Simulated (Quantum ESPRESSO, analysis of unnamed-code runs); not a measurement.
# Vibrations at H_F in LiF (Fm-3m) from displaced atoms (Quantum ESPRESSO)

Aim: the highest vibrational modes at H_F in LiF (Fm-3m), charge 0, from forces under small displacements. Model: a cell of 54 host atoms with 1 F taken out and 1 H put in.

Calculated with Quantum ESPRESSO 7.5; Quantum ESPRESSO plane-wave DFT, LDA, GBRV 1.5 LDA potentials; relaxation and finite-displacement force constants of a defect supercell.

## Step 1: The structure

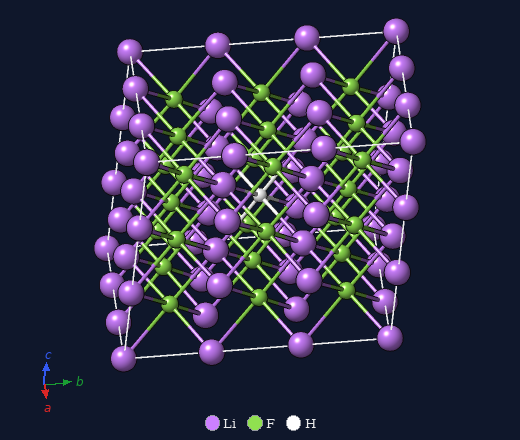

Start, viewed slightly off an axis; lithium purple, fluorine green, hydrogen white. Bonds to atoms that aren't drawn are left out. Some periodic images of atoms are drawn too.

The cell holds 54 atoms: 27 Li, 26 F and 1 H. Cell: a = 8.298 Å, b = 8.298 Å, c = 8.298 Å, α = 60.0°, β = 60.0°, γ = 60.0°. It derives from LiF. Nearest the centre at fractional (0.500, 0.500, 0.500): H28 at 0.01 Å, Li47 at 1.94 Å, Li51 at 1.95 Å, Li33 at 1.95 Å, Li45 at 1.95 Å, Li29 at 1.96 Å, Li35 at 1.96 Å, F34 at 2.74 Å.

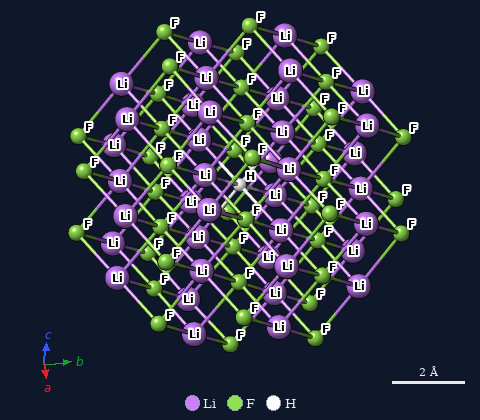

The atoms within 5 Å of the centre.

The host's cell was relaxed beforehand at this level; the supercell's shortest repeat is 8.3 Å, and it is sampled at the zone centre.

## Step 2: Relaxation

Harmonic modes want a structure without forces; the start is slightly displaced and has no symmetry.

Contents of pw.in:

```
&CONTROL
  calculation = 'relax'
  prefix = 'pwscf'
  outdir = './tmp'
  pseudo_dir = './pseudo'
  tprnfor = .true.
  disk_io = 'low'
  nstep = 90
  forc_conv_thr = 0.00047
  etot_conv_thr = 0.0001
/
&SYSTEM
  ibrav = 0
  nat = 54
  ntyp = 3
  ecutwfc = 45
  ecutrho = 360
  nbnd = 140
  occupations = 'smearing'
  smearing = 'fd'
  degauss = 0.00073499
  nosym = .true.
/
&ELECTRONS
  conv_thr = 5d-08
  electron_maxstep = 100
  mixing_beta = 0.5
/
&IONS
  ion_dynamics = 'bfgs'
/
ATOMIC_SPECIES
Li     6.9400 li_lda_v1.4.uspp.F.UPF
F     18.9984 f_lda_v1.4.uspp.F.UPF
H      1.0080 h_lda_v1.4.uspp.F.UPF
CELL_PARAMETERS angstrom
   0.0000000000    5.8678392725    5.8678392725
   5.8678392725    0.0000000000    5.8678392725
   5.8678392725    5.8678392725    0.0000000000
ATOMIC_POSITIONS crystal
Li     0.0000298801   -0.0007306607    0.0007338053
F      0.1659563641    0.1648420160    0.1662146910
Li     0.0010070127   -0.0022652437    0.3357523226
F      0.1685419787    0.1657036675    0.4993768747
Li    -0.0013614050    0.0012866284    0.6656495095
F      0.1634749464    0.1686885804    0.8330888282
Li    -0.0015721929    0.3301974856   -0.0017242618
F      0.1656938755    0.5016662262    0.1643994753
Li    -0.0036560840    0.3305558062    0.3365115644
F      0.1674380336    0.4995182857    0.4991046498
Li     0.0000944088    0.3307375291    0.6653509737
F      0.1680243230    0.4965780370    0.8346876599
Li     0.0004260228    0.6647487818    0.0018347494
F      0.1670321520    0.8331308938    0.1665835617
Li     0.0033999135    0.6667403233    0.3301280576
F      0.1698951311    0.8304099745    0.4989683817
Li     0.0043510224    0.6642642143    0.6674293236
F      0.1690318832    0.8324423126    0.8311586032
Li     0.3343624708   -0.0011991761    0.0007165910
F      0.5001222078    0.1648172585    0.1702217646
Li     0.3326441813    0.0010144892    0.3328381288
F      0.5005262120    0.1656389175    0.4979929152
Li     0.3319566729   -0.0020066832    0.6709708665
F      0.4992958984    0.1622775311    0.8356911188
Li     0.3354076462    0.3344723370   -0.0023230081
F      0.4982295103    0.5008282965    0.1676006984
Li     0.3350533445    0.3305191589    0.3355079314
H      0.5006844500    0.4990068236    0.5002168760
Li     0.3321468177    0.3344903965    0.6650052844
F      0.5028922028    0.4987772921    0.8334221114
Li     0.3337840807    0.6653471083    0.0012578399
F      0.4993939717    0.8354306662    0.1672588920
Li     0.3332686194    0.6624158122    0.3342842680
F      0.5010620491    0.8299707928    0.4981596144
Li     0.3349297225    0.6629441375    0.6708085651
F      0.5016901803    0.8329034465    0.8321682287
Li     0.6675267857    0.0009355921   -0.0013865402
F      0.8312464091    0.1685511791    0.1661111979
Li     0.6656058856    0.0017250096    0.3316985277
F      0.8359187430    0.1645739748    0.4998994915
Li     0.6656454927    0.0007179709    0.6661769906
F      0.8349044124    0.1660231176    0.8288700291
Li     0.6682376186    0.3272988224    0.0005932396
F      0.8322811005    0.5030435734    0.1655575494
Li     0.6661315838    0.3370616242    0.3299397940
F      0.8310563943    0.5015767249    0.5021087215
Li     0.6670287694    0.3357795559    0.6638117750
F      0.8329478487    0.4983575753    0.8335879595
Li     0.6674404829    0.6691063058   -0.0040400743
F      0.8347819080    0.8319188204    0.1676872844
Li     0.6664206058    0.6654806049    0.3327442863
F      0.8324601657    0.8334398089    0.4999138703
Li     0.6695115635    0.6680500491    0.6617592238
F      0.8332751336    0.8342538428    0.8306969455
K_POINTS gamma
```

On the command line:

```console
> OMP_NUM_THREADS=1 mpirun -n 4 pw.x -in pw.in > pw.out
```

The log of the run:

```text
[shortened: banners, details of potentials and solvers, and blank lines are left out]
     gamma-point specific algorithms are used
     bravais-lattice index     =            0
     lattice parameter (alat)  =      15.6817  a.u.
     unit-cell volume          =    2726.8499 (a.u.)^3
     number of atoms/cell      =           54
     number of atomic types    =            3
     number of electrons       =       264.00
     number of Kohn-Sham states=          140
     kinetic-energy cutoff     =      45.0000  Ry
     charge density cutoff     =     360.0000  Ry
     scf convergence threshold =      5.0E-08
     mixing beta               =       0.5000
     number of iterations used =            8  plain     mixing
     energy convergence thresh.=      1.0E-04
     force convergence thresh. =      4.7E-04
     Exchange-correlation=  SLA  PZ   NOGX NOGC
                           (   1   1   0   0   0   0   0)
     nstep                     =           90
     crystal axes: (cart. coord. in units of alat)
               a(1) = (   0.000000   0.707107   0.707107 )
               a(2) = (   0.707107   0.000000   0.707107 )
               a(3) = (   0.707107   0.707107   0.000000 )
     PseudoPot. # 1 for Li read from file:
     li_lda_v1.4.uspp.F.UPF
     Pseudo is Ultrasoft, Zval =  3.0
     PseudoPot. # 2 for F  read from file:
     f_lda_v1.4.uspp.F.UPF
     Pseudo is Ultrasoft, Zval =  7.0
     PseudoPot. # 3 for H  read from file:
     h_lda_v1.4.uspp.F.UPF
     Pseudo is Ultrasoft, Zval =  1.0
     atomic species   valence    mass     pseudopotential
     Li                3.00     6.94000     Li( 1.00)
     F                 7.00    18.99840     F ( 1.00)
     H                 1.00     1.00800     H ( 1.00)
     No symmetry found
     site n.     atom                  positions (alat units)
         1        Li     tau(   1) = (   0.0000022   0.0005400  -0.0004955  )
         2        F      tau(   2) = (   0.2340924   0.2348804   0.2339098  )
         3        Li     tau(   3) = (   0.2358110   0.2381248  -0.0008897  )
         4        F      tau(   4) = (   0.4702830   0.4722900   0.2363474  )
[...]
number of k points=     1  Fermi-Dirac smearing, width (Ry)=  0.0007
                       cart. coord. in units 2pi/alat
        k(    1) = (   0.0000000   0.0000000   0.0000000), wk =   2.0000000
     Dense  grid:   157302 G-vectors     FFT dimensions: (  96,  96,  96)
     Smooth grid:    55498 G-vectors     FFT dimensions: (  72,  72,  72)
     starting charge     251.8296, renormalised to     264.0000
     Self-consistent Calculation
     iteration #  1     ecut=    45.00 Ry     beta= 0.50
     total energy              =   -1656.98324302 Ry
     estimated scf accuracy    <       1.17890074 Ry
     iteration #  2     ecut=    45.00 Ry     beta= 0.50
     total energy              =   -1657.09867592 Ry
     estimated scf accuracy    <       0.13515133 Ry
     iteration #  3     ecut=    45.00 Ry     beta= 0.50
     total energy              =   -1657.09992767 Ry
     estimated scf accuracy    <       0.02072450 Ry
[...]
estimated scf accuracy    <       0.00015512 Ry
     iteration #  7     ecut=    45.00 Ry     beta= 0.50
     total energy              =   -1657.10440420 Ry
     estimated scf accuracy    <       0.00011616 Ry
     iteration #  8     ecut=    45.00 Ry     beta= 0.50
     total energy              =   -1657.10441377 Ry
     estimated scf accuracy    <       0.00000690 Ry
     iteration #  9     ecut=    45.00 Ry     beta= 0.50
     End of self-consistent calculation
          k = 0.0000 0.0000 0.0000 (  6926 PWs)   bands (ev):
   -38.5375 -38.5087 -38.4862 -38.4647 -38.4618 -38.4576 -38.4469 -38.4456
   -38.4377 -38.4351 -38.4288 -38.4240 -38.4171 -38.4137 -38.4130 -38.4094
   -38.4007 -38.3948 -38.3820 -38.3778 -38.3736 -38.3635 -38.3568 -38.3446
   -38.3157 -38.3127 -38.2919 -18.7620 -18.4556 -18.4317 -18.4233 -18.4134
[...]
the Fermi energy is     5.7870 ev
!    total energy              =   -1657.10441563 Ry
     estimated scf accuracy    <       0.00000002 Ry
     smearing contrib. (-TS)   =       0.00000000 Ry
     internal energy E=F+TS    =   -1657.10441563 Ry
     The total energy is F=E-TS. E is the sum of the following terms:
     one-electron contribution =    -685.09059282 Ry
     hartree contribution      =     446.77890133 Ry
     xc contribution           =    -330.33778185 Ry
     ewald contribution        =   -1088.45494229 Ry
     convergence has been achieved in   9 iterations
     Forces acting on atoms (cartesian axes, Ry/au):
     atom    1 type  1   force =    -0.00123466    0.00035025   -0.00031063
     atom    2 type  2   force =     0.00386804    0.00031138    0.00154581
     atom    3 type  1   force =    -0.00185465   -0.00181566   -0.00019802
     atom    4 type  2   force =     0.00177638   -0.00281440   -0.00161892
[...]
Total force =     0.036614     Total SCF correction =     0.000160
     BFGS Geometry Optimization
     Energy error            =      1.3E-03 Ry
     Gradient error          =      9.1E-03 Ry/Bohr
     number of scf cycles    =   1
     number of bfgs steps    =   0
     energy             new  =   -1657.1044156297 Ry
     new trust radius        =       0.0091812705 bohr
     new conv_thr            =       0.0000000500 Ry
ATOMIC_POSITIONS (crystal)
Li               0.0000873392       -0.0008161332        0.0007079330
F                0.1658656917        0.1650720932        0.1663334442
Li               0.0009998414       -0.0022759308        0.3355957528
F                0.1682619750        0.1658376726        0.4994030680
[...]
Self-consistent Calculation
[...]
k = 0.0000 0.0000 0.0000 (  6926 PWs)   bands (ev):
[...]
the Fermi energy is     5.7780 ev
!    total energy              =   -1657.10960739 Ry
[...]
convergence has been achieved in   5 iterations
     Forces acting on atoms (cartesian axes, Ry/au):
[...]
Total force =     0.001954     Total SCF correction =     0.000037
[...]
number of scf cycles    =  12
     number of bfgs steps    =  11
     energy             old  =   -1657.1095925560 Ry
     energy             new  =   -1657.1096073878 Ry
     CASE: energy            _new < energy            _old
     new trust radius        =       0.0024579966 bohr
[...]
ATOMIC_POSITIONS (crystal)
[...]
Self-consistent Calculation
     iteration #  1     ecut=    45.00 Ry     beta= 0.50
     total energy              =   -1657.10961498 Ry
     estimated scf accuracy    <       0.00000158 Ry
     iteration #  2     ecut=    45.00 Ry     beta= 0.50
     total energy              =   -1657.10961505 Ry
     estimated scf accuracy    <       0.00000013 Ry
     iteration #  3     ecut=    45.00 Ry     beta= 0.50
     total energy              =   -1657.10961507 Ry
     estimated scf accuracy    <          8.9E-09 Ry
     iteration #  4     ecut=    45.00 Ry     beta= 0.50
     total energy              =   -1657.10961507 Ry
     estimated scf accuracy    <          1.1E-09 Ry
     iteration #  5     ecut=    45.00 Ry     beta= 0.50
     End of self-consistent calculation
          k = 0.0000 0.0000 0.0000 (  6926 PWs)   bands (ev):
   -38.5128 -38.4456 -38.4452 -38.4449 -38.4435 -38.4413 -38.4374 -38.4358
   -38.4336 -38.4201 -38.4197 -38.4183 -38.4171 -38.4163 -38.4047 -38.4026
   -38.4010 -38.3994 -38.3982 -38.3977 -38.3966 -38.3792 -38.3588 -38.3586
   -38.3580 -38.3516 -38.3510 -18.7616 -18.4161 -18.4156 -18.4154 -18.4086
[...]
the Fermi energy is     5.7773 ev
!    total energy              =   -1657.10961507 Ry
     estimated scf accuracy    <          9.0E-11 Ry
     smearing contrib. (-TS)   =       0.00000000 Ry
     internal energy E=F+TS    =   -1657.10961507 Ry
     The total energy is F=E-TS. E is the sum of the following terms:
     one-electron contribution =    -686.05500268 Ry
     hartree contribution      =     447.22399501 Ry
     xc contribution           =    -330.33631690 Ry
     ewald contribution        =   -1087.94229050 Ry
     convergence has been achieved in   5 iterations
     Forces acting on atoms (cartesian axes, Ry/au):
     atom    1 type  1   force =     0.00005264   -0.00010527    0.00013633
     atom    2 type  2   force =     0.00004667    0.00022537   -0.00008564
     atom    3 type  1   force =    -0.00001225    0.00006411    0.00021620
     atom    4 type  2   force =    -0.00009950   -0.00005353    0.00025155
[...]
Total force =     0.001733     Total SCF correction =     0.000032
     Energy error            =      7.7E-06 Ry
     Gradient error          =      4.0E-04 Ry/Bohr
     bfgs converged in  13 scf cycles and  12 bfgs steps
     (criteria: energy <  1.0E-04 Ry, force <  4.7E-04 Ry/Bohr)
     End of BFGS Geometry Optimization
     Final energy             =   -1657.1096150691 Ry
Begin final coordinates
ATOMIC_POSITIONS (crystal)
Li               0.0002978876       -0.0007731793       -0.0002438133
F                0.1667893574        0.1659725588        0.1663569682
Li               0.0001814884       -0.0006563010        0.3330651489
F                0.1667953954        0.1657748978        0.5000257559
[...]
End final coordinates
   JOB DONE.
```

It took 84 s on 4 MPI ranks of Arm Neoverse V2, shared host; peak memory 0.51 GiB.

Relaxation path:

```
step  energy less that of the first step (eV)
   0                                   0.0000
   1                                  -0.0168
   2                                  -0.0326
   3                                  -0.0508
   4                                  -0.0644
   5                                  -0.0661
   6                                  -0.0679
   7                                  -0.0694
   8                                  -0.0700
   9                                  -0.0702
  10                                  -0.0704
  11                                  -0.0706
  12                                  -0.0707
```

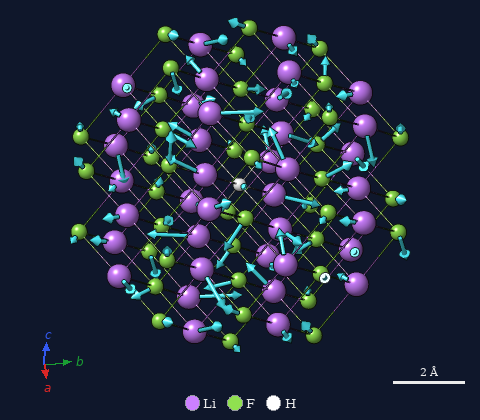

Displacements in the relaxation near the centre, exaggerated; the longest in the cell stands for 0.04 Å.

The atoms that moved most (Å):

```
atom      dx      dy      dz  length
 Li7   0.023   0.018   0.024   0.038
Li43   0.026  -0.014   0.024   0.038
Li45  -0.020   0.021  -0.021   0.036
 Li9  -0.007   0.000   0.035   0.035
Li35   0.005  -0.031   0.010   0.033
Li33   0.014  -0.017   0.024   0.033
Li47  -0.004   0.026  -0.018   0.032
Li53   0.014   0.012  -0.025   0.031
```

First to last step the energy falls by 0.071 eV; the largest move, 0.038 Å, is that of Li7 and 1 other atom alike.

## Step 3: Displaced atoms

Forces at +u and −u give one row of force constants by a central difference; the threshold is tighter, since small differences of forces are read.

7 atoms, the light atom and those nearest to it (H28, Li29, Li33, Li35, Li45, Li47 and Li51) are moved by ±0.015 Å along x, y and z, one at a time: 42 runs. The first:

Contents of pw.in:

```
&CONTROL
  calculation = 'scf'
  prefix = 'pwscf'
  outdir = './tmp'
  pseudo_dir = './pseudo'
  tprnfor = .true.
  disk_io = 'low'
/
&SYSTEM
  ibrav = 0
  nat = 54
  ntyp = 3
  ecutwfc = 45
  ecutrho = 360
  nbnd = 140
  occupations = 'smearing'
  smearing = 'fd'
  degauss = 0.00073499
  nosym = .true.
/
&ELECTRONS
  conv_thr = 1d-09
  electron_maxstep = 100
  mixing_beta = 0.5
  startingpot = 'file'
  startingwfc = 'file'
/
ATOMIC_SPECIES
Li     6.9400 li_lda_v1.4.uspp.F.UPF
F     18.9984 f_lda_v1.4.uspp.F.UPF
H      1.0080 h_lda_v1.4.uspp.F.UPF
CELL_PARAMETERS angstrom
   0.0000000000    5.8678392725    5.8678392725
   5.8678392725    0.0000000000    5.8678392725
   5.8678392725    5.8678392725    0.0000000000
ATOMIC_POSITIONS crystal
Li     0.0002978876   -0.0007731793   -0.0002438133
F      0.1667893574    0.1659725588    0.1663569682
[... 25 atom lines left out ...]
H      0.4989819699    0.5007568585    0.5009546169
Li     0.3324078956    0.3313755518    0.6676702235
[... 3 atom lines left out ...]
Li     0.3326469969    0.6671011949    0.3320407182
[... 1 atom line left out ...]
Li     0.3328157603    0.6668126997    0.6677083021
[... 11 atom lines left out ...]
Li     0.6680938528    0.3316029473    0.6672621823
[... 3 atom lines left out ...]
Li     0.6681219153    0.6674093837    0.3316821835
[... 2 atom lines left out ...]
F      0.8337241249    0.8329075282    0.8328757732
K_POINTS gamma
```

The log of the run:

```text
[shortened: banners, details of potentials and solvers, and blank lines are left out]
[banner, memory and clock lines left out]
     gamma-point specific algorithms are used
     bravais-lattice index     =            0
     lattice parameter (alat)  =      15.6817  a.u.
     unit-cell volume          =    2726.8499 (a.u.)^3
     number of atoms/cell      =           54
     number of atomic types    =            3
     number of electrons       =       264.00
     number of Kohn-Sham states=          140
     kinetic-energy cutoff     =      45.0000  Ry
     charge density cutoff     =     360.0000  Ry
     scf convergence threshold =      1.0E-09
     mixing beta               =       0.5000
     number of iterations used =            8  plain     mixing
     Exchange-correlation=  SLA  PZ   NOGX NOGC
                           (   1   1   0   0   0   0   0)
     crystal axes: (cart. coord. in units of alat)
               a(1) = (   0.000000   0.707107   0.707107 )
[...]
The initial density is read from file :
     ./tmp/pwscf.save/charge-density
     Self-consistent Calculation
     iteration #  1     ecut=    45.00 Ry     beta= 0.50
     total energy              =   -1657.10954360 Ry
     estimated scf accuracy    <       0.00047732 Ry
     iteration #  2     ecut=    45.00 Ry     beta= 0.50
[...]
total energy              =   -1657.10958061 Ry
     estimated scf accuracy    <          3.6E-09 Ry
     iteration #  7     ecut=    45.00 Ry     beta= 0.50
[...]
k = 0.0000 0.0000 0.0000 (  6926 PWs)   bands (ev):
   -38.5128 -38.4457 -38.4453 -38.4451 -38.4435 -38.4412 -38.4375 -38.4358
[...]
the Fermi energy is     5.7773 ev
!    total energy              =   -1657.10958061 Ry
     estimated scf accuracy    <          1.6E-10 Ry
[...]
convergence has been achieved in   7 iterations
     Forces acting on atoms (cartesian axes, Ry/au):
     atom    1 type  1   force =     0.00001828   -0.00010498    0.00013654
[...]
Total force =     0.003099     Total SCF correction =     0.000049
```

It took 7.4 s on 4 MPI ranks; peak memory 0.52 GiB.

Force on H28 when it is itself moved (eV/Å):

```
move       Fx       Fy       Fz
  −x   0.0527   0.0011  -0.0010
  +x  -0.0590   0.0011  -0.0011
  −y  -0.0032   0.0571  -0.0010
  +y  -0.0031  -0.0550  -0.0010
  −z  -0.0031   0.0011   0.0545
  +z  -0.0032   0.0011  -0.0566
```

The 42 runs took 5.5 min together.

## Step 4: The modes

The force constants among the moved atoms are symmetrised, corrected on the diagonal by the sum over all atoms, weighted by the masses and diagonalised.

Frequencies (cm⁻¹): 349, 350, 350, 367, 367, 371, 371, 371, 393, 394, 394, 435, 435, 436, 477, 477, 478, 519, 1005, 1008, 1009.

The highest, neighbours within 1.3 cm⁻¹ together:

```csv
mode (cm⁻¹),modes,mostly on,share
1009,1,H28,0.99
1008,1,H28,0.99
1005,1,H28,0.99
519,1,6 Li atoms,1.00
477,3,6 Li atoms,1.00
436,3,6 Li atoms,1.00
```

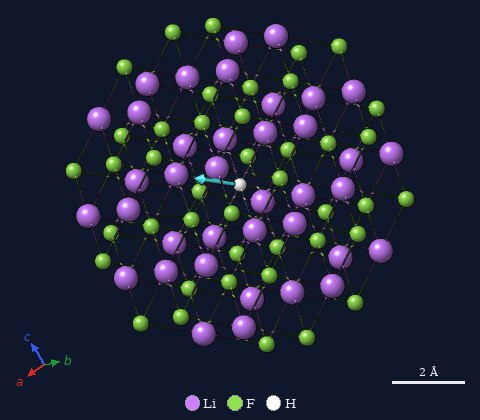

Displacements in the mode at 1009 cm⁻¹; arrows are exaggerated.

With one mass changed (modes that lie mostly on that atom and can be followed):

```
atom  new mass (u)  mode (cm⁻¹)  with the new mass (cm⁻¹)  old over new
 H28         2.014         1009                       719         1.404
 H28         2.014         1008                       718         1.404
 H28         2.014         1005                       716         1.404
```

## Step 5: Outcome

```
atoms displaced      : 7
highest modes        : 1009, 1008, 1005, 519 cm⁻¹
highest mode lies on : H28, share 0.99
```

The highest mode lies at 1009 cm⁻¹, with a share of 0.99 on H28. In the relaxed cell the nearest neighbours of H28 are Li33 at 1.97 Å, Li35 at 1.97 Å and Li47 at 1.97 Å. Whether the electrons beyond those of H⁺ bind to the hydrogen or fill the cell's lowest conduction state wasn't tested here. A mass of 2.01 u on H28 moves the 1009 cm⁻¹ mode to 719 cm⁻¹, a ratio of 1.404 against 1.414 for the atom alone on a fixed wall. The host's spectrum isn't part of this session; modes inside it are discrete here only because the other atoms are held. The runs told in this session's steps took 6.9 min of wall time together, on 4 MPI ranks. Limits: harmonic modes at zero temperature, one cell at the zone centre, and LDA's own bond lengths, which move frequencies by a few per cent; hydrogen in a bridge or a short hydrogen bond is strongly anharmonic, and modes on the outer displaced atoms depend on the cut.

[Logs are printed without paths, hosts, clocks, repeated set-up lines and the standing remarks that a program may print on its own settings, such as how far it seeks lower states.]

[Hosts, paths, dates, database ids (printed as entryN), source tags and the programs' standing remarks are cut or masked in the printed files.]
